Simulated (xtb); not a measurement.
## CH4AlF (charge +1): geometry relaxation (part 1 of 3)

CH4AlF, charge +1, multiplicity 2, computed with GFN2-xTB, ALPB solvent dioxane (xtb 6.7.1).

The geometry: force field.

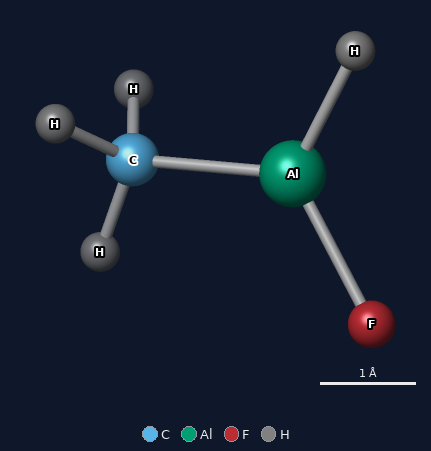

*The input geometry (ball-and-stick view, seen at a tilt). Sticks mark near contacts.*

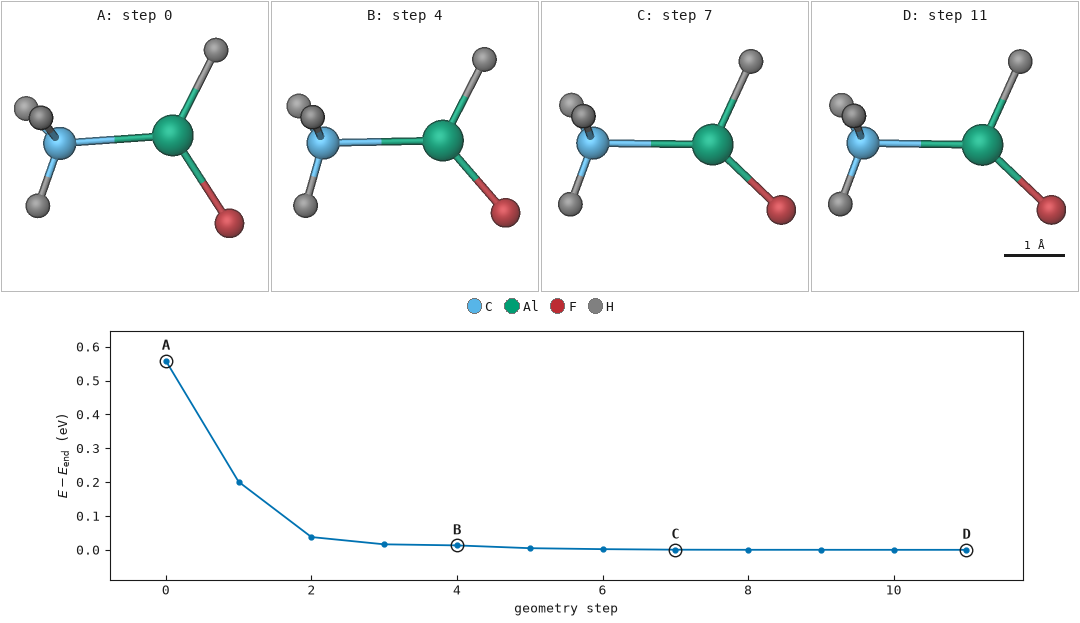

*Frames of the relaxation (ball-and-stick view, seen on its broad side) above the curves, on which the letters mark them (steps are counted from 0).*

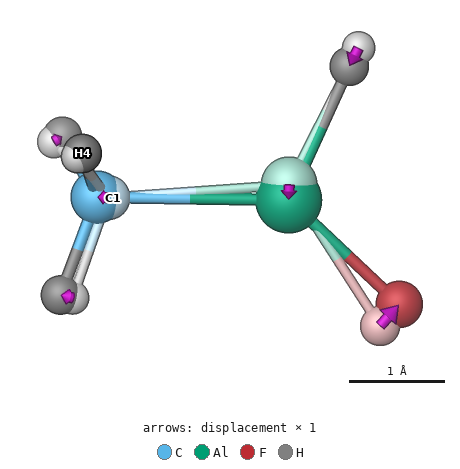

*Start (faint) and end (solid) with the displacements as pink arrows, at true length (ball-and-stick view, seen on its broad side). The two geometries are laid on each other by the best rigid fit.*

Over 11 geometry steps the energy falls by 0.559 eV. The atom that moves furthest after the best rigid fit is F3 (0.30 Å). By element the largest moves are F 0.30 Å, H 0.22 Å, Al 0.16 Å, C 0.12 Å. Among the contacts that change: Al2–F3 1.789 → 1.624 Å, C1–Al2 1.923 → 2.030 Å, C1–H4 1.170 → 1.100 Å, Al2–H7 1.619 → 1.549 Å. Among the angles that change: C1–Al2–F3 119.2° → 137.9°, F3–Al2–H7 120.5° → 109.4°, Al2–C1–H6 113.5° → 104.7°. (Atoms are counted from 1 in the order of the input.)

The input that produced these results follows, with the program's output.

Input file (mol.coord)
```
$coord
     -1.265927530887      0.964138268784     -0.445030502349  c
      1.538992955895     -1.175031704292      0.429534748127  al
      1.310714040040     -3.164346395686      3.154519819838  f
     -0.593562975745      3.070615979904     -0.472242558544  h
     -2.888635354103      0.779889971633      0.904044978021  h
     -2.062825037641      0.567862700450     -2.376897519554  h
      4.076895141268     -1.171630197268     -1.280100476821  h
$end
```

Launched with:
```bash
xtb mol.coord --dipole --gfn 2 -o tight --alpb dioxane -c 1 --uhf 1 > mol.out
```

Log
```
* xtb version 6.7.1
   ID    Z sym.   atoms
    1    6 c      1
    2   13 al     2
    3    9 f      3
    4    1 h      4-7

           -------------------------------------------------
          |                Calculation Setup                |
           -------------------------------------------------

          program call               : xtb mol.coord --dipole --gfn 2 -o tight --alpb dioxane -c 1 --uhf 1
          coordinate file            : mol.coord
          omp threads                :                     1

           -------------------------------------------------
          |                 G F N 2 - x T B                 |
           -------------------------------------------------

      * Hamiltonian:
        H0-scaling (s, p, d)           1.850000    2.230000    2.230000
        zeta-weighting                 0.500000
      * Dispersion:
        s8                             2.700000
        a1                             0.520000
        a2                             5.000000
        s9                             5.000000
      * Repulsion:
        kExp                           1.500000    1.000000
        rExp                           1.000000
      * Coulomb:
        alpha                          2.000000
        third order                    shell-resolved
        anisotropic                    true
        a3                             3.000000
        a5                             4.000000
        cn-shift                       1.200000
        cn-exp                         4.000000
        max-rad                        5.000000

      * Solvation model:               ALPB
        Solvent                        dioxane
        Parameter file                 internal GFN2-xTB/ALPB
        Dielectric constant                2.2099E+00
        Reference state                gsolv [1 M gas/solution]
        Free energy shift                  2.7711E-03 Eh       1.7389E+00 kcal/mol
        Temperature                        2.9815E+02 K
        Density                            1.0300E+00 kg/L
        Solvent mass                       8.8110E+01 g/mol
        Interaction kernel             P16
        Born radius scaling (c1)           1.0859E+00
        Born radii integrator          GBOBC
        Born offset                        0.0000E+00 a0       0.0000E+00 AA
        H-bond correction              true
        Ion screening                  false
        Surface tension                    1.0000E-05 Eh       1.5569E+01 dyn/cm
        Grid points                               230 per atom

          ...................................................
          :                      SETUP                      :
          :.................................................:
          :  # basis functions                  22          :
          :  # atomic orbitals                  21          :
          :  # shells                           11          :
          :  # electrons                        17          :
          :  max. iterations                   250          :
          :  Hamiltonian                  GFN2-xTB          :
          :  restarted?                      false          :
          :  GBSA solvation                   true          :
          :  PC potential                    false          :
          :  electronic temp.          300.0000000     K    :
          :  accuracy                    1.0000000          :
          :  -> integral cutoff          0.2500000E+02      :
          :  -> integral neglect         0.1000000E-07      :
          :  -> SCF convergence          0.1000000E-05 Eh   :
          :  -> wf. convergence          0.1000000E-03 e    :
          :  Broyden damping             0.4000000          :
          :  net charge                          1          :
          :  unpaired electrons                  1          :
          ...................................................

 iter      E             dE          RMSdq      gap      omega  full diag
   1     -9.5959007 -0.959590E+01  0.172E+01    5.00       0.0  T
   2     -9.6368145 -0.409138E-01  0.108E+01    4.58       1.0  T
   3     -9.6356882  0.112630E-02  0.270E+00    4.62       1.0  T
   4     -9.6397189 -0.403076E-02  0.689E-01    4.83       1.0  T
   5     -9.6404915 -0.772608E-03  0.687E-01    4.80       1.0  T
   6     -9.6408254 -0.333840E-03  0.118E-01    4.85       1.0  T
   7     -9.6408292 -0.386119E-05  0.461E-02    4.85       1.0  T
   8     -9.6408300 -0.738465E-06  0.208E-02    4.85       1.8  T
   9     -9.6408300 -0.365571E-08  0.112E-02    4.84       3.4  T
  10     -9.6408301 -0.828048E-07  0.397E-03    4.85       9.5  T
  11     -9.6408301 -0.421526E-07  0.108E-03    4.85      35.0  T
  12     -9.6408301 -0.579412E-08  0.292E-04    4.85     129.4  T
  13     -9.6408301 -0.812506E-10  0.918E-05    4.85     411.6  T

   *** convergence criteria satisfied after 13 iterations ***

         #    Occupation            Energy/Eh            Energy/eV
      -------------------------------------------------------------
         1        2.0000           -0.8849046             -24.0795
       ...           ...                  ...                  ...
         3        2.0000           -0.6293100             -17.1244
         4        2.0000           -0.6021259             -16.3847
         5        2.0000           -0.5995352             -16.3142
         6        2.0000           -0.5855170             -15.9327
         7        2.0000           -0.5848890             -15.9156
         8        2.0000           -0.5748043             -15.6412
         9        1.0000           -0.5408410             -14.7170 (HOMO)
        10                         -0.3627585              -9.8712 (LUMO)
        11                         -0.3175487              -8.6409
        12                         -0.2777973              -7.5592
        13                         -0.2334545              -6.3526
        14                         -0.2054332              -5.5901
       ...                                ...                  ...
        21                          0.7115769              19.3630
      -------------------------------------------------------------
                  HL-Gap            0.1780825 Eh            4.8459 eV
             Fermi-level           -0.5048112 Eh          -13.7366 eV

 SCC (total)                   0 d,  0 h,  0 min,  0.003 sec
 SCC setup                      ...        0 min,  0.000 sec (  5.772%)
 Dispersion                     ...        0 min,  0.000 sec (  0.894%)
 classical contributions        ...        0 min,  0.000 sec (  0.191%)
 integral evaluation            ...        0 min,  0.000 sec ( 11.598%)
 iterations                     ...        0 min,  0.002 sec ( 60.600%)
 molecular gradient             ...        0 min,  0.000 sec ( 17.750%)
 printout                       ...        0 min,  0.000 sec (  2.836%)

         :::::::::::::::::::::::::::::::::::::::::::::::::::::
         ::                     SUMMARY                     ::
         :::::::::::::::::::::::::::::::::::::::::::::::::::::
         :: total energy              -9.582670096103 Eh    ::
         :: w/o Gsasa/hb/shift        -9.574755946839 Eh    ::
         :: gradient norm              0.113247426455 Eh/a0 ::
         :: HOMO-LUMO gap              4.845872321747 eV    ::
         ::.................................................::
         :: SCC energy                -9.640829340706 Eh    ::
         :: -> isotropic ES            0.153340245255 Eh    ::
         :: -> anisotropic ES         -0.014271760396 Eh    ::
         :: -> anisotropic XC         -0.001829250685 Eh    ::
         :: -> dispersion             -0.001468368042 Eh    ::
         :: -> Gsolv                  -0.068737788766 Eh    ::
         ::    -> Gelec               -0.060823639502 Eh    ::
         ::    -> Gsasa               -0.007167756097 Eh    ::
         ::    -> Ghb                 -0.003517501145 Eh    ::
         ::    -> Gshift               0.002771107977 Eh    ::
         :: repulsion energy           0.058159244602 Eh    ::
         :: add. restraining           0.000000000000 Eh    ::
         :: total charge               1.000000000001 e     ::
         :::::::::::::::::::::::::::::::::::::::::::::::::::::

      -----------------------------------------------------------
     |                   =====================                   |
     |                        A N C O P T                        |
     |                   =====================                   |
     |               Approximate Normal Coordinate               |
     |                Rational Function Optimizer                |
      -----------------------------------------------------------

          ...................................................
          :                      SETUP                      :
          :.................................................:
          :   optimization level             tight          :
          :   max. optcycles                   200          :
          :   ANC micro-cycles                  20          :
          :   degrees of freedom                15          :
          :.................................................:
          :   RF solver                   davidson          :
          :   write xtbopt.log                true          :
          :   linear?                        false          :
          :   energy convergence         0.1000000E-05 Eh   :
          :   grad. convergence          0.8000000E-03 Eh/α :
          :   maximum RF displ.          1.0000000          :
          :   Hlow (freq-cutoff)         0.1000000E-01      :
          :   Hmax (freq-cutoff)         5.0000000          :
          :   S6 in model hess.         20.0000000          :
          ...................................................

generating ANC from exact Hessian ...
Using Lindh-Hessian (1995)
 Shifting diagonal of input Hessian by    8.2442476546087436E-003
 Lowest  eigenvalues of input Hessian
    0.000000    0.000000    0.000000    0.000000    0.000000    0.000000
    0.010000    0.013130    0.017073    0.024523    0.037242    0.042354
    0.072579    0.076844    0.089047    0.187914    0.358569    0.723833
 Highest eigenvalues
    0.187914    0.358569    0.723833    0.875256    0.939038    0.955320

........................................................................
.............................. CYCLE    1 ..............................
........................................................................

 iter      E             dE          RMSdq      gap      omega  full diag
   1     -9.6408301 -0.964083E+01  0.985E-06    4.85       0.0  T
   2     -9.6408301 -0.190070E-12  0.109E-05    4.85    3455.2  T
   3     -9.6408301 -0.186517E-12  0.447E-06    4.85    8464.0  T
     SCC iter.                  ...        0 min,  0.000 sec
     gradient                   ...        0 min,  0.000 sec
 * total energy  :    -9.5826701 Eh     change       -0.2332534E-10 Eh
   gradient norm :     0.1132474 Eh/α   predicted     0.0000000E+00 (-100.00%)
   displ. norm   :     0.2369727 α      lambda       -0.1677702E-01
   maximum displ.:     0.1462729 α      in ANC's #7, #4, #15, ...

........................................................................
.............................. CYCLE    2 ..............................
........................................................................
```

Run time: the xtb run behind this (7 atoms in its input) took 0.04 s of wall time on one thread of Arm Neoverse V2. The host was shared with other jobs, which can slow a run.
